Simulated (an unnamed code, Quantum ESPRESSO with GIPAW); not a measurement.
## SrMgF4: NMR parameters from first principles

The task is to compute NMR shifts of SrMgF4 site by site and to simulate its spectra.

Method: DFT, PBEsol, plane-wave PAW (pslibrary 1.0.0 recipes), scalar-relativistic, GIPAW; a patched development version of the program, in Quantum ESPRESSO with GIPAW 8.0dev (patched build).

## 1. The starting structure

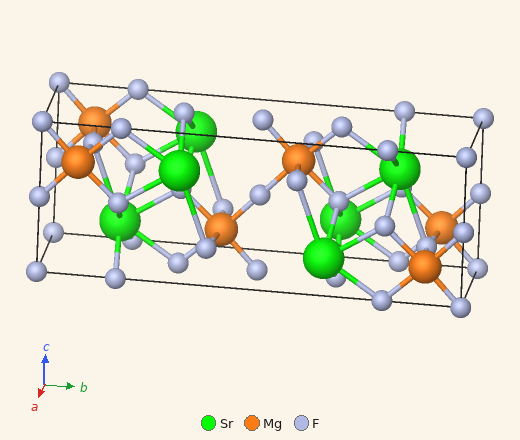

The starting structure, seen slightly off an axis (strontium green, magnesium orange, fluorine light blue). This picture shows the conventional cell, with its axes. Bonds to atoms that aren't drawn are left out. Some periodic images of atoms are drawn too.

The cell is a computed entry of the Materials Project; it need not be the form that is stable at ambient conditions.

This structure had its atoms relaxed beforehand (DFT, PBEsol, plane-wave PAW (pslibrary 1.0.0 recipes), Quantum ESPRESSO with GIPAW), starting from the database entry, since shieldings follow bond lengths closely.

## 2. The SCF step

First the ground state. The response equations take the occupied wavefunctions as exact, so conv_thr is set much tighter than for an energy. No empty states are asked for: the response is solved without them. The mesh has a spacing of 0.40 Å⁻¹ at most. The PAW files were made with ld1.x from the pslibrary 1.0.0 recipes, with GIPAW reconstruction switched on (the recipe of F slightly mended, as the packaged one fails to give a sound file).

Contents of scf.in:

```
&control
  calculation = 'scf'
  prefix = 'x'
  outdir = './tmp/'
  pseudo_dir = './'
/
&system
  ibrav = 0
  nat = 12
  ntyp = 3
  ecutwfc = 65
  ecutrho = 390
  nbnd = 48
/
&electrons
  conv_thr = 1.0d-10
  mixing_beta = 0.7
  electron_maxstep = 100
/
ATOMIC_SPECIES
  Sr 87.620 Sr.pbesol-spn-kjpaw_psl.1.0.0-gipaw.UPF
  Mg 24.305 Mg.pbesol-spnl-kjpaw_psl.1.0.0-gipaw.UPF
  F 18.998 F.pbesol-n-kjpaw_psl.1.0.0-gipaw.UPF
CELL_PARAMETERS angstrom
  2.03851100 -7.51370800 0.00000000
  2.03851100 7.51370800 0.00000000
  0.00000000 0.00000000 5.60093100
ATOMIC_POSITIONS crystal
  Sr 0.32651095 0.67348905 0.25000000
  Sr 0.67348905 0.32651095 0.75000000
  Mg 0.91237673 0.08762327 0.75000000
  Mg 0.08762327 0.91237673 0.25000000
  F 0.81406649 0.18593351 0.99807360
  F 0.18593351 0.81406649 0.00192640
  F 0.60370072 0.39629928 0.25000000
  F 0.39629928 0.60370072 0.75000000
  F 0.81406649 0.18593351 0.50192640
  F 0.18593351 0.81406649 0.49807360
  F -0.00000000 -0.00000000 0.50000000
  F 0.00000000 0.00000000 0.00000000
K_POINTS automatic
  4 4 3 0 0 0
```

The run is started by

```console
mpirun -np 4 pw.x -nk 4 -in scf.in > scf.out
```

Output:

```text
using ibrav=0 with symmetry is DISCOURAGED, use correct ibrav instead

     bravais-lattice index     =            0
     lattice parameter (alat)  =      14.7121  a.u.
     unit-cell volume          =    1157.8550 (a.u.)^3
     number of atoms/cell      =           12
     number of atomic types    =            3
     number of electrons       =        96.00
     number of Kohn-Sham states=           48
     kinetic-energy cutoff     =      65.0000  Ry
     charge density cutoff     =     390.0000  Ry
     scf convergence threshold =      1.0E-10
     mixing beta               =       0.7000
     number of iterations used =            8  plain     mixing
     Exchange-correlation= SLA-PW-PSX-PSC
                           (   1   4  10   8   0   0   0)
[...]
Sr               10.00    87.62000     Sr( 1.00)
     Mg               10.00    24.30500     Mg( 1.00)
     F                 7.00    18.99800     F ( 1.00)

      8 Sym. Ops., with inversion, found ( 4 have fractional translation)
[...]
number of k points=    14
[...]
Dense  grid:   150587 G-vectors     FFT dimensions: (  96,  96,  72)

     Smooth grid:    81953 G-vectors     FFT dimensions: (  75,  75,  60)

     Check: negative core charge=   -0.000009

     Initial potential from superposition of free atoms

     starting charge      95.9841, renormalised to      96.0000
     Starting wfcs are   58 randomized atomic wfcs

     Self-consistent Calculation

     iteration #  1     ecut=    65.00 Ry     beta= 0.70
     Davidson diagonalization with overlap
     ethr =  1.00E-02,  avg # of iterations =  2.0

     total energy              =   -1265.16653740 Ry
     estimated scf accuracy    <       1.47609042 Ry

     iteration #  2     ecut=    65.00 Ry     beta= 0.70
     Davidson diagonalization with overlap
     ethr =  1.54E-03,  avg # of iterations =  4.1

     total energy              =   -1265.59135698 Ry
     estimated scf accuracy    <       1.58829120 Ry

     iteration #  3     ecut=    65.00 Ry     beta= 0.70
     Davidson diagonalization with overlap
     ethr =  1.54E-03,  avg # of iterations =  2.0

     total energy              =   -1265.88893151 Ry
     estimated scf accuracy    <       0.00854528 Ry

[...]
total energy              =   -1265.89825653 Ry
[...]
iteration # 10     ecut=    65.00 Ry     beta= 0.70
     Davidson diagonalization with overlap
     ethr =  8.55E-11,  avg # of iterations =  3.6

     total energy              =   -1265.89825655 Ry
     estimated scf accuracy    <          2.7E-09 Ry

     iteration # 11     ecut=    65.00 Ry     beta= 0.70
     Davidson diagonalization with overlap
     ethr =  2.77E-12,  avg # of iterations =  4.1

     End of self-consistent calculation
     [one-electron energies left out]

!    total energy              =   -1265.89825655 Ry
     total all-electron energy =    -15105.723922 Ry
     estimated scf accuracy    <          9.2E-11 Ry

     The total energy is the sum of the following terms:
     one-electron contribution =    -451.01667774 Ry
     hartree contribution      =     270.71795552 Ry
     xc contribution           =    -147.36845586 Ry
     ewald contribution        =    -447.98853533 Ry
     one-center paw contrib.   =    -490.24254314 Ry

     convergence has been achieved in  11 iterations
[...]
JOB DONE.
```

Wall time 71 s (4 MPI ranks of Arm Neoverse V2, shared host); peak memory 1.3 GiB; 4.7 min of CPU time.

It converged in 11 cycles to an estimated accuracy of 9e-11 Ry, on 14 irreducible k-points.

## 3. Shieldings

A uniform field breaks periodicity, so gipaw.x applies it as a wave of small q and takes the limit. It solves for the first-order states, builds the induced current and gets the field at each nucleus by Biot–Savart; the PAW spheres add what the smooth waves miss near the nuclei. pawproj makes the reconstruction use the PAW data sets' own projectors.

Contents of nmr.in:

```
&inputgipaw
  job = 'nmr'
  prefix = 'x'
  tmp_dir = './tmp/'
  restart_mode = 'from_scratch'
  verbosity = 'low'
  q_gipaw = 0.01
  spline_ps = .true.
  conv_threshold = 1.0d-11
  use_nmr_macroscopic_shape = .false.
  pawproj(1) = .true.
  pawproj(2) = .true.
  pawproj(3) = .true.
/
```

The run is started by

```console
mpirun -np 4 gipaw.x -in nmr.in > nmr.out
```

Output:

```text
[banner, memory and clock lines left out]
[a note of our patched build left out]

     Parallelizing q-star over 1 images

     IMPORTANT: XC functional enforced from input :
     Exchange-correlation= PBESOL
                           (   1   4  10   8   0   0   0)
     Any further DFT definition will be discarded
     Please, verify this is what you really want

     Check: negative core charge=   -0.000009
[...]
projs nearly linearly dependent: l=0  n1,n2= 1, 2  s=  0.99265140
[...]
alpha_pv=    140.6598 eV

     spline_ps is .false., expect some extrapolation errors

     q-space interpolation up to    78.00 Rydberg

     GIPAW job: nmr
     NMR macroscopic correction: no
[...]
Computing the magnetic susceptibility     isolve=0    ethr=  0.1000E-10
     Starting from scratch
     k-point #    1 of    14      pool #  1    cpu time:       1.2
[...]
End of magnetic susceptibility calculation

     f-sum rule (1st term):
           -81.0058         -0.0000          0.0000
            -0.0000        -81.0084          0.0000
             0.0000          0.0000        -81.0113

     f-sum rule (2nd term):
            -3.3346         -0.0000          0.0000
             0.0000         -3.3307          0.0000
             0.0000          0.0000         -3.3302

     f-sum rule (should be   -84.3314):
           -84.3404         -0.0000          0.0000
            -0.0000        -84.3391          0.0000
             0.0000          0.0000        -84.3415

[... susceptibilities left out ...]
     Contributions to the NMR chemical shifts: -------------------------------

     Macroscopic shape contribution in ppm:                    0.00
             0.0000          0.0000          0.0000
             0.0000          0.0000          0.0000
             0.0000          0.0000          0.0000

     Core contribution in ppm:

     Atom  1  Sr  pos: (  0.261840  0.334872  0.179855)  core sigma:        3439.71
     Atom  2  Sr  pos: (  0.261840 -0.334872  0.539566)  core sigma:        3439.71
     Atom  3  Mg  pos: (  0.261840 -0.795979  0.539566)  core sigma:         412.20
     Atom  4  Mg  pos: (  0.261840  0.795979  0.179855)  core sigma:         412.20
     Atom  5  F   pos: (  0.261840 -0.606218  0.718035)  core sigma:         305.83
     Atom  6  F   pos: (  0.261840  0.606218  0.001386)  core sigma:         305.83
     Atom  7  F   pos: (  0.261840 -0.200165  0.179855)  core sigma:         305.83
     Atom  8  F   pos: (  0.261840  0.200165  0.539566)  core sigma:         305.83
     Atom  9  F   pos: (  0.261840 -0.606218  0.361097)  core sigma:         305.83
     Atom 10  F   pos: (  0.261840  0.606218  0.358325)  core sigma:         305.83
     Atom 11  F   pos: (  0.000000  0.000000  0.359711)  core sigma:         305.83
     Atom 12  F   pos: (  0.000000  0.000000  0.000000)  core sigma:         305.83

     Bare contribution in ppm:

     Atom  1  Sr  pos: (  0.261840  0.334872  0.179855)  bare sigma:         114.50
[...]
Atom  2  Sr  pos: (  0.261840 -0.334872  0.539566)  bare sigma:         114.50
[...]
Atom  3  Mg  pos: (  0.261840 -0.795979  0.539566)  bare sigma:          95.51
[...]
Atom  4  Mg  pos: (  0.261840  0.795979  0.179855)  bare sigma:          95.51
[...]
Atom  5  F   pos: (  0.261840 -0.606218  0.718035)  bare sigma:          78.56
[...]
Atom  6  F   pos: (  0.261840  0.606218  0.001386)  bare sigma:          78.56
[...]
Atom  7  F   pos: (  0.261840 -0.200165  0.179855)  bare sigma:          97.60
[...]
Atom  8  F   pos: (  0.261840  0.200165  0.539566)  bare sigma:          97.60
[...]
Atom  9  F   pos: (  0.261840 -0.606218  0.361097)  bare sigma:          78.56
[...]
Atom 10  F   pos: (  0.261840  0.606218  0.358325)  bare sigma:          78.56
[...]
Atom 11  F   pos: (  0.000000  0.000000  0.359711)  bare sigma:         101.58
[...]
Atom 12  F   pos: (  0.000000  0.000000  0.000000)  bare sigma:         101.58
[...]
Diamagnetic contribution in ppm:

     Atom  1  Sr  pos: (  0.261840  0.334872  0.179855)  dia sigma:         -26.16
[...]
Atom  2  Sr  pos: (  0.261840 -0.334872  0.539566)  dia sigma:         -26.16
[...]
Atom  3  Mg  pos: (  0.261840 -0.795979  0.539566)  dia sigma:         169.01
[...]
Atom  4  Mg  pos: (  0.261840  0.795979  0.179855)  dia sigma:         169.01
[...]
Atom  5  F   pos: (  0.261840 -0.606218  0.718035)  dia sigma:          43.24
[...]
Atom  6  F   pos: (  0.261840  0.606218  0.001386)  dia sigma:          43.24
[...]
Atom  7  F   pos: (  0.261840 -0.200165  0.179855)  dia sigma:          43.15
[...]
Atom  8  F   pos: (  0.261840  0.200165  0.539566)  dia sigma:          43.15
[...]
Atom  9  F   pos: (  0.261840 -0.606218  0.361097)  dia sigma:          43.24
[...]
Atom  3  Mg  pos: (  0.261840 -0.795979  0.539566)  para sigma:         249.17
[...]
Atom  4  Mg  pos: (  0.261840  0.795979  0.179855)  para sigma:         249.17
[...]
Atom  5  F   pos: (  0.261840 -0.606218  0.718035)  para sigma:         113.31
[...]
Atom  6  F   pos: (  0.261840  0.606218  0.001386)  para sigma:         113.31
[...]
Atom  7  F   pos: (  0.261840 -0.200165  0.179855)  para sigma:         201.60
[...]
Atom  8  F   pos: (  0.261840  0.200165  0.539566)  para sigma:         201.60
[...]
Atom  9  F   pos: (  0.261840 -0.606218  0.361097)  para sigma:         113.31
[...]
Atom 10  F   pos: (  0.261840  0.606218  0.358325)  para sigma:         113.31
[...]
Atom 11  F   pos: (  0.000000  0.000000  0.359711)  para sigma:         213.33
[...]
Atom 12  F   pos: (  0.000000  0.000000  0.000000)  para sigma:         213.33
[...]
Paramagnetic US occ-occ contribution in ppm:

     Atom  1  Sr  pos: (  0.261840  0.334872  0.179855)  para_oo sigma:          -5.38
[...]
Atom  2  Sr  pos: (  0.261840 -0.334872  0.539566)  para_oo sigma:          -5.38
[...]
Atom  3  Mg  pos: (  0.261840 -0.795979  0.539566)  para_oo sigma:          -1.96
[...]
Atom  4  Mg  pos: (  0.261840  0.795979  0.179855)  para_oo sigma:          -1.96
[...]
Atom  5  F   pos: (  0.261840 -0.606218  0.718035)  para_oo sigma:          -0.83
[...]
Atom  6  F   pos: (  0.261840  0.606218  0.001386)  para_oo sigma:          -0.83
[...]
Atom  7  F   pos: (  0.261840 -0.200165  0.179855)  para_oo sigma:          -1.70
[...]
Atom  8  F   pos: (  0.261840  0.200165  0.539566)  para_oo sigma:          -1.70
[...]
Atom  9  F   pos: (  0.261840 -0.606218  0.361097)  para_oo sigma:          -0.83
[...]
Atom 10  F   pos: (  0.261840  0.606218  0.358325)  para_oo sigma:          -0.83
[...]
Atom 11  F   pos: (  0.000000  0.000000  0.359711)  para_oo sigma:          -2.45
[...]
Atom 12  F   pos: (  0.000000  0.000000  0.000000)  para_oo sigma:          -2.45
[...]
Paramagnetic US L_R Q_R contribution in ppm:

     Atom  1  Sr  pos: (  0.261840  0.334872  0.179855)  para_lq sigma:         787.14
[...]
Atom  2  Sr  pos: (  0.261840 -0.334872  0.539566)  para_lq sigma:         787.14
[...]
Atom  3  Mg  pos: (  0.261840 -0.795979  0.539566)  para_lq sigma:        -366.47
[...]
Atom  4  Mg  pos: (  0.261840  0.795979  0.179855)  para_lq sigma:        -366.47
[...]
Atom  5  F   pos: (  0.261840 -0.606218  0.718035)  para_lq sigma:        -305.60
[...]
Atom  6  F   pos: (  0.261840  0.606218  0.001386)  para_lq sigma:        -305.60
[...]
Atom  7  F   pos: (  0.261840 -0.200165  0.179855)  para_lq sigma:        -311.69
[...]
Atom  8  F   pos: (  0.261840  0.200165  0.539566)  para_lq sigma:        -311.69
[...]
Atom  9  F   pos: (  0.261840 -0.606218  0.361097)  para_lq sigma:        -305.60
[...]
Atom 10  F   pos: (  0.261840  0.606218  0.358325)  para_lq sigma:        -305.60
[...]
Atom 11  F   pos: (  0.000000  0.000000  0.359711)  para_lq sigma:        -306.99
[...]
Atom 12  F   pos: (  0.000000  0.000000  0.000000)  para_lq sigma:        -306.99
[...]
Total NMR chemical shifts in ppm: ---------------------------------------
     (adopting the Simpson convention for anisotropy and asymmetry)-----------

     Atom  1  Sr  pos: (  0.261840  0.334872  0.179855)  Total sigma:        3072.14
          3133.1008          0.0000          0.0000
            -0.0000       3004.3649          0.0000
             0.0000          0.0000       3078.9529

     Sr      1    anisotropy:   -101.66    eta:    0.7989
[...]
Atom  2  Sr  pos: (  0.261840 -0.334872  0.539566)  Total sigma:        3072.14
[... its tensor is left out ...]
     Atom  3  Mg  pos: (  0.261840 -0.795979  0.539566)  Total sigma:         557.45
           550.0998         -0.0000          0.0000
            -0.0000        560.4335         -0.0000
             0.0000         -0.0000        561.8197

     Mg      3    anisotropy:    -11.03    eta:    0.1886
[...]
Atom  4  Mg  pos: (  0.261840  0.795979  0.179855)  Total sigma:         557.45
[... its tensor is left out ...]
     Atom  5  F   pos: (  0.261840 -0.606218  0.718035)  Total sigma:         234.50
           251.7002         -0.0000          0.0000
             0.0000        225.5579        -17.7605
             0.0000        -19.7675        226.2426

     F       5    anisotropy:    -41.05    eta:    0.2570
[...]
Atom  6  F   pos: (  0.261840  0.606218  0.001386)  Total sigma:         234.50
[... its tensor is left out ...]
     Atom  7  F   pos: (  0.261840 -0.200165  0.179855)  Total sigma:         334.78
           342.1542         -0.0000          0.0000
             0.0000        322.8030         -0.0000
             0.0000         -0.0000        339.3930

     F       7    anisotropy:    -17.97    eta:    0.2305
[...]
Atom  8  F   pos: (  0.261840  0.200165  0.539566)  Total sigma:         334.78
[... its tensor is left out ...]
     Atom  9  F   pos: (  0.261840 -0.606218  0.361097)  Total sigma:         234.50
[... its tensor is left out ...]
     Atom 10  F   pos: (  0.261840  0.606218  0.358325)  Total sigma:         234.50
[... its tensor is left out ...]
     Atom 11  F   pos: (  0.000000  0.000000  0.359711)  Total sigma:         354.68
           334.0178         -0.0000          0.0000
            -0.0000        369.4254         22.0533
             0.0000         20.7772        360.5934

     F      11    anisotropy:     48.29    eta:    0.2834
[...]
Atom 12  F   pos: (  0.000000  0.000000  0.000000)  Total sigma:         354.68
[... its tensor is left out ...]
```

The job ended after 24 min (4 MPI ranks; peak memory 0.99 GiB).

The f-sum rule is met to 0.010 of 84.3 (0.01 %). Converged shieldings require that this miss be small, but a small miss does not prove them.

From the symmetric part of each tensor, with principal values σ11 ≤ σ22 ≤ σ33: σ_iso is their mean, the span is σ33 − σ11 and the skew 3(σ_iso − σ22)/span. (gipaw.x prints an anisotropy in another convention.)

```csv
site,atom no.,atoms in cell,σ_iso (ppm),span (ppm),skew
Sr,1,2,3072,129,-0.16
Mg,3,2,557.5,11.7,-0.76
F(1),5,4,234.5,44.6,-0.68
F(2),7,2,334.8,19.4,-0.71
F(3),11,2,354.7,52.9,0.65
```

The macroscopic shape term is switched off. For a spherical sample the valence susceptibility of this run would add about 8 ppm to every site, a rough estimate, since the susceptibility converges slowly and lacks part of the PAW terms. Differences within the crystal don't depend on it, but shieldings of different compounds can't be compared to better than a few ppm without it.

In this run the largest span among the lighter atoms is that of F(3) (site symmetry 2/m), with principal values 334.0, 343.1 and 386.9 ppm.

How the isotropic values are made up (ppm). The core part is that of the free atom's core; bare is the current of the smooth valence states; the last two are what the PAW spheres add to the diamagnetic and the paramagnetic current:

```csv
site,core,bare,"reconstruction, dia","reconstruction, para"
Sr,3439.7,114.5,-26.2,-455.9
Mg,412.2,95.5,169.0,-119.3
F(1),305.8,78.6,43.2,-193.1
F(2),305.8,97.6,43.1,-111.8
F(3),305.8,101.6,43.4,-96.1
```

[end of part 1 of 2]

[Banner, clock, file and message-heading lines were taken out of the pw.x and gipaw.x logs.]

[Logs are printed without paths, hosts, clocks, repeated set-up lines and the standing remarks that a program may print on its own settings, such as how far it seeks lower states.]

[Hosts, paths, dates, database ids (printed as entryN), source tags and the programs' standing remarks are cut or masked in the printed files.]

[Where no reference line passes its bar on scatter, no shift is given, so a measured shift of this compound may stand uncompared.]
